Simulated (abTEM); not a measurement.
# Rocking curve of the 001 reflection of KVF₃

KVF₃ in the cubic space group Pm3̄m, with a = 4.168 Å. A beam of 200 keV electrons is tilted in steps through the Bragg condition of 001 (1.0 on the axis, a tilt of 3.01 mrad), in a multislice simulation (abTEM) with the atoms at rest. It is also turned 55 mrad off the zone axis [110], so that at the Bragg condition 89 % or more of the intensity stays in the row of reflections through the direct beam and 001.

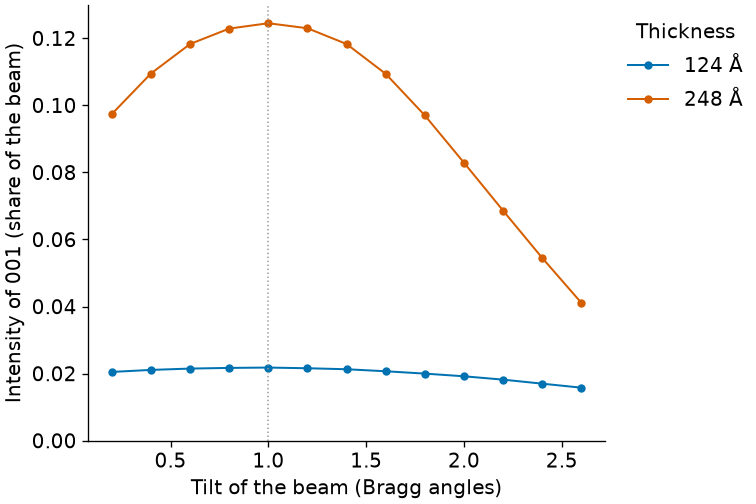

Behind 124 Å the curve is a single broad hump of 2.2 %. Behind 248 Å the highest value shown is 12 %, at 0.8, 1.0 and 1.2 Bragg angles. Whether KVF₃ takes this structure at room conditions isn't tested here.

Run time: 33 s on 1 thread of Intel Xeon at 2.60GHz (Ice Lake), shared host (abTEM, rocking curves, KVF3).
